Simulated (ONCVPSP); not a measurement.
## Run report: Pa, pseudopotential generation

- system: protactinium (Pa, Z = 91), core [Xe] 4f14 5d10, reference valence 5f2 6s2 6p6 6d1 7s2, valence charge 13.
- method: ONCV potential, LDA (Perdew-Wang 92), scalar-relativistic, made with ONCVPSP 4.0.1

## Log (extracts)
```
ONCVPSP  (Optimized Norm-Conservinng Vanderbilt PSeudopotential)
scalar-relativistic version 4.0.1

#   n    l    f        energy (Ha)
    1    0    2.00    -4.1515857E+03
    2    0    2.00    -7.7303010E+02
    2    1    6.00    -6.4446054E+02
    3    0    2.00    -1.9440194E+02
    3    1    6.00    -1.5863375E+02
    3    2   10.00    -1.2713182E+02
    4    0    2.00    -4.9128537E+01
    4    1    6.00    -3.7443556E+01
    4    2   10.00    -2.5532135E+01
    4    3   14.00    -1.2831816E+01
    5    0    2.00    -1.0831449E+01
    5    1    6.00    -7.2350030E+00
    5    2   10.00    -3.4228724E+00
    5    3    2.00    -9.1813497E-02
    6    0    2.00    -1.6870965E+00
    6    1    6.00    -8.2787257E-01
    6    2    1.00    -9.1936597E-02
    7    0    2.00    -1.5873163E-01

Reference configufation results
  iterations    25
  all-electron total energy (Ha)   -2.71922589D+04

Begin loop to  construct optimized pseudo wave functions
and semi-local pseudopoentials for all angular momenta

Calculating optimized projector #   1

 for l=   0

    Fraction of norm inside rc  0.872586
    Optimizing pswf for qcut=   4.79 a_B^-1,  ecut=  11.48 Ha
    Residual kinetic energy error=  4.15D-04 Ha

    Energy error per electron        Cutoff
         Ha          eV             Ha
         0.01000     0.27211        8.29
         0.00100     0.02721       10.68
         0.00010     0.00272       24.81
         0.00001     0.00027       31.62

Calculating optimized projector #   2

 for l=   0

    Fraction of norm inside rc  0.050509
    Optimizing pswf for qcut=   4.79 a_B^-1,  ecut=  11.48 Ha
    Residual kinetic energy error=  1.87D-04 Ha

    Energy error per electron        Cutoff
         Ha          eV             Ha
         0.01000     0.27211        6.73
         0.00100     0.02721        9.72
         0.00010     0.00272       12.42
         0.00001     0.00027       29.53

Calculating optimized projector #   1

 for l=   1

    Fraction of norm inside rc  0.495107
    Optimizing pswf for qcut=   4.21 a_B^-1,  ecut=   8.86 Ha
    Residual kinetic energy error=  6.38D-03 Ha

    Energy error per electron        Cutoff
         Ha          eV             Ha
         0.01000     0.27211        7.95
         0.00100     0.02721       34.53
         0.00010     0.00272       80.70
         0.00001     0.00027       94.11

   Wellstate for l =  2  n = 11
     eigenvalue =   3.5081
     asymptotic potential =   4.0081
     half-point radius =  6.6797

Calculating optimized projector #   1

 for l=   2

    Fraction of norm inside rc  0.731811
    Optimizing pswf for qcut=   3.20 a_B^-1,  ecut=   5.12 Ha
    Residual kinetic energy error=  6.25D-06 Ha

    Energy error per electron        Cutoff
         Ha          eV             Ha
         0.01000     0.27211        2.68
         0.00100     0.02721        3.56
         0.00010     0.00272        4.34
         0.00001     0.00027        5.54

Calculating optimized projector #   2

 for l=   2

    Fraction of norm inside rc  0.199700
    Optimizing pswf for qcut=   3.20 a_B^-1,  ecut=   5.12 Ha
    Residual kinetic energy error=  8.77D-03 Ha

    Energy error per electron        Cutoff
         Ha          eV             Ha
         0.01000     0.27211        5.69
         0.00100     0.02721       15.47
         0.00010     0.00272       28.52
         0.00001     0.00027       64.95

   Wellstate for l =  3  n =  6
     eigenvalue =   1.5082
     asymptotic potential =   2.0082
     half-point radius =  2.8799

Calculating optimized projector #   1

 for l=   3

    Fraction of norm inside rc  0.489695
    Optimizing pswf for qcut=   8.91 a_B^-1,  ecut=  39.71 Ha
    Residual kinetic energy error=  1.38D-03 Ha

    Energy error per electron        Cutoff
         Ha          eV             Ha
         0.01000     0.27211       33.22
         0.00100     0.02721       42.32
         0.00010     0.00272      126.42
         0.00001     0.00027      148.37

Calculating optimized projector #   2

 for l=   3

    Fraction of norm inside rc  0.167063
    Optimizing pswf for qcut=   8.91 a_B^-1,  ecut=  39.71 Ha
    Residual kinetic energy error=  1.80D-03 Ha

    Energy error per electron        Cutoff
         Ha          eV             Ha
         0.01000     0.27211       34.12
         0.00100     0.02721       41.92
         0.00010     0.00272       70.49
         0.00001     0.00027      132.44

Construct Vanderbilt / Kleinmman-Bylander projectors

B matrix Hermiticity error, ll=   0
   1   2    1.4773E-04

  Orthonormal projector coefficients  1.6329E+01  1.4276E+00

B matrix Hermiticity error, ll=   2
   1   2    1.5480E-04

  Orthonormal projector coefficients  4.6919E+00  1.6139E+00

B matrix Hermiticity error, ll=   3
   1   2    3.2301E-04

  Orthonormal projector coefficients -8.7066E+00  8.3024E+00

Pseudoatom total energy  -42.960420

Diagnostic tests using Vanderbilt-Kleinman-Bylander pseudopotentials
  1 or more projectors used as specified by nproj input data

   l    rcore       rmatch      e in        delta e   norm test  slope test

   0   2.0539849   2.1163484  -1.6870965  -0.0000014   1.0001336   1.0001365
   0   2.0539849   2.1163484  -0.1587316   0.0000026   1.0000430   1.0000385

   1   1.8007013   1.8553745  -0.8278726  -0.0000057   0.9999997   1.0000242

   2   3.9662048   4.0866274  -0.0919366  -0.0000084   0.9997990   0.9997282
run_diag: lschvkbbe ERROR   2   5   2  60  3.50806340E+00  3.59073337E+00
   2   3.9662048   4.0866274   3.5080634   0.0826700   0.1986231   0.1256571

   3   1.4006399   1.4431663  -0.0918135   0.0000222   1.0001469   1.0000679
   3   1.4006399   1.4431663   1.5081865  -0.0000330   1.0004645   1.0004645

 Testing for bound ghosts
   n   l    E NL Schr. Eq   E Basis Diag.   E Cutoff

       0                      -17.867336     44.96  WARNING - GHOST(-)
   1   0       -1.687098       -1.687089     44.96
   2   0       -0.158729       -0.112524     44.96

       1                       -9.620150     93.03  WARNING - GHOST(-)
   2   1       -0.827878       -0.827284     93.03

       2                       -3.582920     16.42  WARNING - GHOST(-)
   3   2       -0.091945       -0.091798     16.42

   4   3       -0.091791       -0.078545    197.76

 Testing for highly-localized positive-energy ghosts
       l    <radius>/rc     E Basis Diag.   E Cutoff

       0        0.803794        4.280060     44.96  WARNING - GHOST(+)

       2        0.456943        3.322937     16.42  WARNING - GHOST(+)

Test configuration 0

   n   l     f        eae           eps        diff
   1   0  2.0000-4151.58572035
   2   0  2.0000 -773.03009559
   2   1  6.0000 -644.46053892
   3   0  2.0000 -194.40193541
   3   1  6.0000 -158.63375030
   3   2 10.0000 -127.13182449
   4   0  2.0000  -49.12853720
   4   1  6.0000  -37.44355554
   4   2 10.0000  -25.53213451
   4   3 14.0000  -12.83181606
   5   0  2.0000  -10.83144923
   5   1  6.0000   -7.23500297
   5   2 10.0000   -3.42287239
   5   3  2.0000   -0.09181350   -0.09179134    2.22D-05
   6   0  2.0000   -1.68709646   -1.68709788   -1.42D-06
   6   1  6.0000   -0.82787257   -0.82787824   -5.67D-06
   6   2  1.0000   -0.09193660   -0.09194504   -8.44D-06
   7   0  2.0000   -0.15873163   -0.15872900    2.64D-06

    Total energies and differences
      AE_ref= -2.71922589D+04  AE_tst= -2.71922589D+04  dif=  0.00D+00
      PS_ref= -4.29604197D+01  PS_tst= -4.29604197D+01  dif=  4.26D-14
      PSP excitation error= -4.26D-14

Test configuration 1

   n   l     f        eae           eps        diff
   1   0  2.0000-4151.80796549
   2   0  2.0000 -773.25142618
   2   1  6.0000 -644.68189210
   3   0  2.0000 -194.62288802
   3   1  6.0000 -158.85470341
   3   2 10.0000 -127.35276366
   4   0  2.0000  -49.34956981
   4   1  6.0000  -37.66459276
   4   2 10.0000  -25.75315547
   4   3 14.0000  -13.05279328
   5   0  2.0000  -11.05234165
   5   1  6.0000   -7.45592178
   5   2 10.0000   -3.64386957
   5   3  2.0000   -0.31146956   -0.31460815   -3.14D-03
   6   0  2.0000   -1.90871732   -1.91192478   -3.21D-03
   6   1  6.0000   -1.04882284   -1.05151605   -2.69D-03
   6   2  1.0000   -0.29477804   -0.29575467   -9.77D-04
   7   0  1.0000   -0.34505193   -0.34611451   -1.06D-03

    Total energies and differences
      AE_ref= -2.71922589D+04  AE_tst= -2.71920090D+04  dif=  2.50D-01
      PS_ref= -4.29604197D+01  PS_tst= -4.27099486D+01  dif=  2.50D-01
      PSP excitation error= -5.70D-04

Test configuration 2

   n   l     f        eae           eps        diff
   1   0  2.0000-4152.06490794
   2   0  2.0000 -773.50713769
   2   1  6.0000 -644.93762797
   3   0  2.0000 -194.87803564
   3   1  6.0000 -159.10984830
   3   2 10.0000 -127.60790111
   4   0  2.0000  -49.60474704
   4   1  6.0000  -37.91976334
   4   2 10.0000  -26.00829708
   4   3 14.0000  -13.30787322
   5   0  2.0000  -11.30710042
   5   1  6.0000   -7.71063753
   5   2 10.0000   -3.89854305
   5   3  2.0000   -0.56298777   -0.57134384   -8.36D-03
   6   0  2.0000   -2.16316575   -2.17157476   -8.41D-03
   6   1  6.0000   -1.30089840   -1.30800580   -7.11D-03
   6   2  1.0000   -0.52236147   -0.52398945   -1.63D-03

    Total energies and differences
      AE_ref= -2.71922589D+04  AE_tst= -2.71915640D+04  dif=  6.95D-01
      PS_ref= -4.29604197D+01  PS_tst= -4.22624734D+01  dif=  6.98D-01
      PSP excitation error= -2.99D-03

Test configuration 3

psatom: WARNING lschvkbb convergence error n,l,iter=   4   3   4
ea(ii),et,emin,emax -1.005134E-01 -1.105647E-01 -1.105647E-01 -1.105647E-01
run_config: WARNING for fully non-local PS atom, stg. 1
 WARNING no output for configuration 4

Test configuration 4

   n   l     f        eae           eps        diff
   1   0  2.0000-4151.73570598
   2   0  2.0000 -773.18854032
   2   1  6.0000 -644.61823289
   3   0  2.0000 -194.57256365
   3   1  6.0000 -158.80432223
   3   2 10.0000 -127.30160898
   4   0  2.0000  -49.29692378
   4   1  6.0000  -37.61147706
   4   2 10.0000  -25.69995233
   4   3 14.0000  -13.00092265
   5   0  2.0000  -10.99611330
   5   1  6.0000   -7.39598428
   5   2 10.0000   -3.57465640
   5   3  1.0000   -0.19505638   -0.20563914   -1.06D-02
   6   0  2.0000   -1.78616729   -1.79928644   -1.31D-02
   6   1  6.0000   -0.90133779   -0.91063074   -9.29D-03
   6   2  2.0000   -0.11919717   -0.12039285   -1.20D-03
   7   0  2.0000   -0.17151763   -0.17437516   -2.86D-03

    Total energies and differences
      AE_ref= -2.71922589D+04  AE_tst= -2.71922204D+04  dif=  3.85D-02
      PS_ref= -4.29604197D+01  PS_tst= -4.29197558D+01  dif=  4.07D-02
      PSP excitation error= -2.16D-03
```

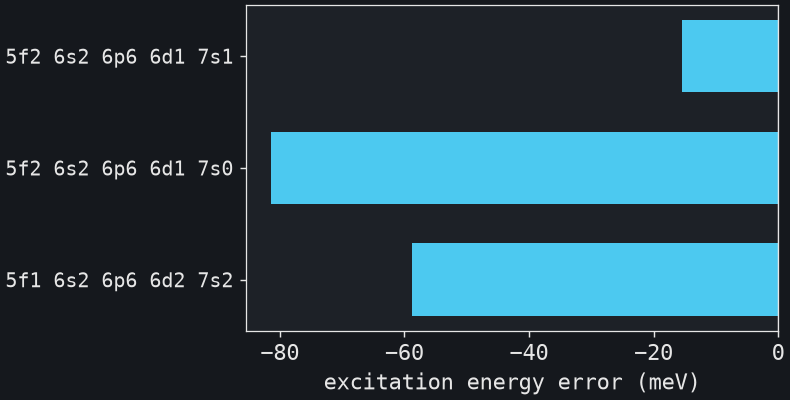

*Errors, all-electron minus pseudo, of the energies of valence configurations relative to the unpolarised reference 5f2 6s2 6p6 6d1 7s2. Not all tests gave a result: 1 of 4 tests not solved.*

- Worst configuration: 5f2 6s2 6p6 6d1 7s0 (charge +2): the error is -81 meV on an all-electron energy of +18.91 eV relative to the reference, or 0.43 %.
- Configurations within 10 meV and within 50 meV: 0 and 1 of 3. The potential isn't sound: its ghost test gives GHOST(-) flagged for s at -486.2 eV, p at -261.8 eV, d at -97.5 eV; GHOST(+) flagged for s at 116.5 eV, d at 90.4 eV.

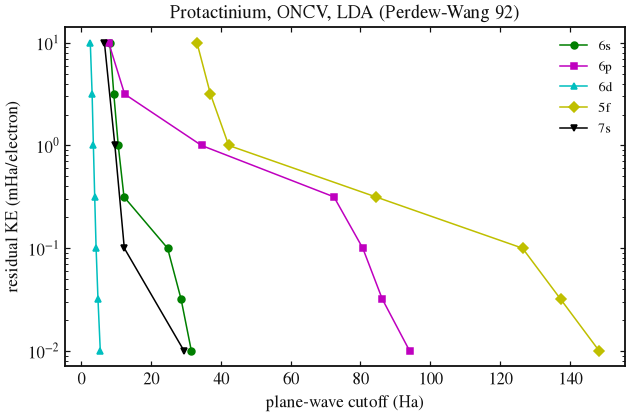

*Residual kinetic energy of the pseudo-waves (the first of each channel, and further valence shells) beyond the plane-wave cutoff, as the generator prints it.*

- Hardest wave at 1 mHa per electron: 5f, with rc = 1.40 bohr and qcut = 8.9 1/bohr. The optimisation minimises, but can't always remove, the kinetic energy above qcut²/2 = 39.6 Ha, and a larger rc would as a rule soften the wave at some cost in transferability.
- Cutoffs for the occupied states: 42 Ha for 1 mHa and 126 Ha for 0.1 mHa per electron. The first is set by 5f.
- Cutoffs for 1 mHa per electron: 5f: 42 Ha; 6p: 35 Ha; 6s: 11 Ha; 7s: 9.7 Ha; 6d: 3.6 Ha.

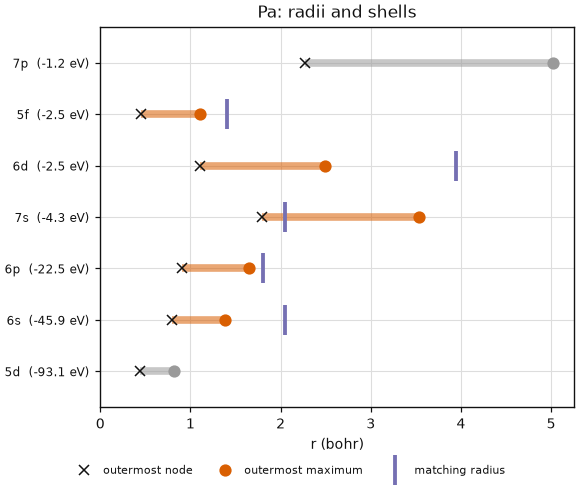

*Outer shells of the all-electron reference atom: each bar runs from the outermost node (or the nucleus) to the outermost maximum of u(r); the tick is the radius chosen for the pseudo-wave. Shells without a tick have no pseudo-wave of their own. Levels, nodes and maxima are from ld1.x, scalar-relativistic.*

- Radii against the shells: 6s: 2.05 bohr, outside the maximum; 6p: 1.80 bohr, outside the maximum; 7s: 2.05 bohr, between node and maximum; 6d: 3.95 bohr, outside the maximum; 5f: 1.40 bohr, outside the maximum.

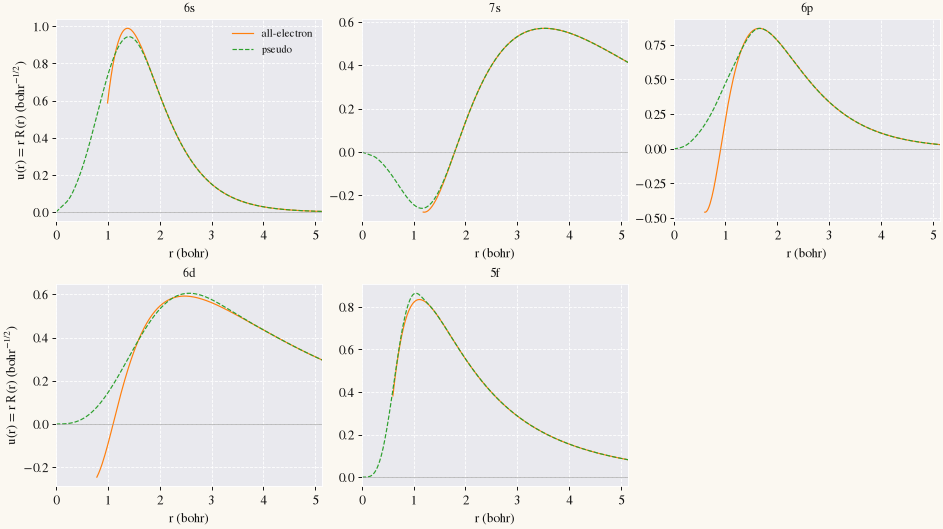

*All-electron valence functions (solid) with their pseudo partners (dashed). The innermost oscillations of some all-electron curves aren't drawn. Reference configuration 5f2 6s2 6p6 6d1 7s2.*

- Matching radii: 6s at 2.05 bohr; 7s at 2.05 bohr; 6p at 1.80 bohr; 6d at 3.95 bohr; 5f at 1.40 bohr. The curves merge smoothly, so the plot gives these only roughly.
- Nodes of the pseudo-waves: 6s has no node; 7s has a node at about 1.8 bohr; 6p has no node; 6d has no node; 5f has no node. A node in 7s is expected, since a lower shell of the same l is also in the valence and the two must stay orthogonal.
- Cutoffs needed: 42 Ha (loose) and 126 Ha (tight), as the cutoffs at which the residual kinetic energy of the hardest occupied pseudo-wave falls to 1 and 0.1 mHa per electron.

## The input
```
# ATOM AND REFERENCE CONFIGURATION
# atsym  z   nc   nv     iexc    psfile
  Pa 91.00   13    5  -001012      upf
#
#   n    l    f
    1    0    2.00
    2    0    2.00
    2    1    6.00
    3    0    2.00
    3    1    6.00
    3    2   10.00
    4    0    2.00
    4    1    6.00
    4    2   10.00
    4    3   14.00
    5    0    2.00
    5    1    6.00
    5    2   10.00
    5    3    2.00
    6    0    2.00
    6    1    6.00
    6    2    1.00
    7    0    2.00
#
# PSEUDOPOTENTIAL AND OPTIMIZATION
# lmax
    3
#
#   l,   rc,      ep,       ncon, nbas, qcut
    0    2.05    0.00    4    7    4.80
    1    1.80    0.00    4    9    4.20
    2    3.95    0.00    3    7    3.20
    3    1.40    0.00    4    8    8.90
#
# LOCAL POTENTIAL
# lloc, lpopt,  rc(5),   dvloc0
    4    5    0.95    0.00
#
# VANDERBILT-KLEINMAN-BYLANDER PROJECTORs
# l, nproj, debl
    0    2    2.90
    1    1    1.30
    2    2    3.60
    3    2    1.60
#
# MODEL CORE CHARGE
# icmod, fcfact, rcfact
    0    0.00    0.00
#
# LOG DERIVATIVE ANALYSIS
# epsh1, epsh2, depsh
   -3.00    5.00    0.02
#
# OUTPUT GRID
# rlmax, drl
    6.00    0.01
#
# TEST CONFIGURATIONS
# ncnf
    4
# nvcnf
#   n    l    f
    5
    5    3    2.00
    6    0    2.00
    6    1    6.00
    6    2    1.00
    7    0    1.00
#
    5
    5    3    2.00
    6    0    2.00
    6    1    6.00
    6    2    1.00
    7    0    0.00
#
    5
    5    3    2.00
    6    0    2.00
    6    1    6.00
    6    2    0.00
    7    0    0.00
#
    5
    5    3    1.00
    6    0    2.00
    6    1    6.00
    6    2    2.00
    7    0    2.00
#
```

Launched with:
```bash
oncvpsp.x < Pa.dat > Pa.out
```

## Results in brief

- outcome: generated, with a ghost state
- cutoffs needed: 42 Ha and 126 Ha (the cutoffs at which the residual kinetic energy of the hardest occupied pseudo-wave falls to 1 and 0.1 mHa per electron)
- ghost test: GHOST(-) flagged for s at -486.2 eV, p at -261.8 eV, d at -97.5 eV; GHOST(+) flagged for s at 116.5 eV, d at 90.4 eV
- configuration tests: 1 of 4 tests not solved
- largest excitation error among the tests solved: -81 meV (all-electron minus pseudo) for 5f2 6s2 6p6 6d1 7s0
- range over which the phases arctan(r R′/R) at the test radius agree within 0.05 rad (a looser test near the poles than one of phase shifts): s: up to about 3.9 Ha; p: up to about 1.4 Ha; d: between about -0.1 and 0.1 Ha; f: over the whole range computed
- hardware: 1 CPU thread, shared host
- wall time: 4.2 s

## Remarks

The potential has a bound ghost state, so it can't be used as it stands. The scattering phases part by more than π/2 and stay apart in p from about 2.9 Ha: a level there is either far displaced or one that only the pseudo-atom has. Warnings of the program, in the generation or the tests: psatom: WARNING lschvkbb convergence error n,l,iter= 4 3 4.
